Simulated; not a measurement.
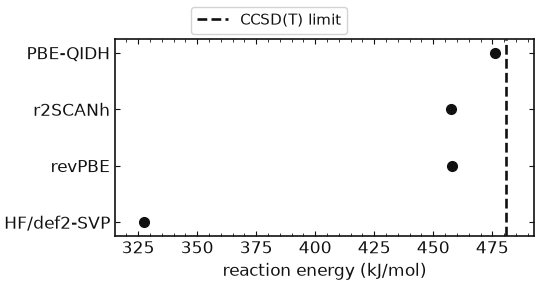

Electronic reaction energy of C₂H₈AlGa ([CH3][AlH][CH2][GaH2]) → CH₆AlGa ([AlH2][CH2][GaH2]) + CH₂ ([CH2]) [triplet] (SMILES in brackets) at several levels (functionals in def2-TZVPP unless a basis is named), isolated molecules at PBE0-D4 triple-zeta geometries, minima by their frequencies, no zero-point or thermal terms. The line is frozen-core CCSD(T) at the basis limit (MP2 extrapolated from triple and quadruple zeta, plus CCSD(T) less MP2 in a smaller set). PBE-QIDH holds a correlation term that converges slowly with the basis, so part of the distance to the limit is basis error. No dispersion term is added to PBE-QIDH. The distance of HF/def2-SVP to the limit includes basis error. The limit lies 12.8 kJ/mol from CCSD(T)/def2-TZVPP, so the line itself is uncertain by a part of that.

Question: What range do the values span, the line included?

Answer: From 327.5 kJ/mol (HF/def2-SVP) to 480.6 kJ/mol (CCSD(T) limit).

Question: What do zero-point energy and temperature add?

Answer: Zero-point change −30.6 kJ/mol; at 298.15 K and 1 bar the CCSD(T) limit plus thermal terms gives an enthalpy of reaction of 454.8 and a free energy of 412.3 kJ/mol (harmonic PBE0-D4 modes, ideal gas).

Note: no scalar relativity up to krypton; outer-core shells are correlated without core-valence functions, which makes the correlated values less sure; one conformer of each flexible molecule; other spin states of the triplet species weren't compared here.
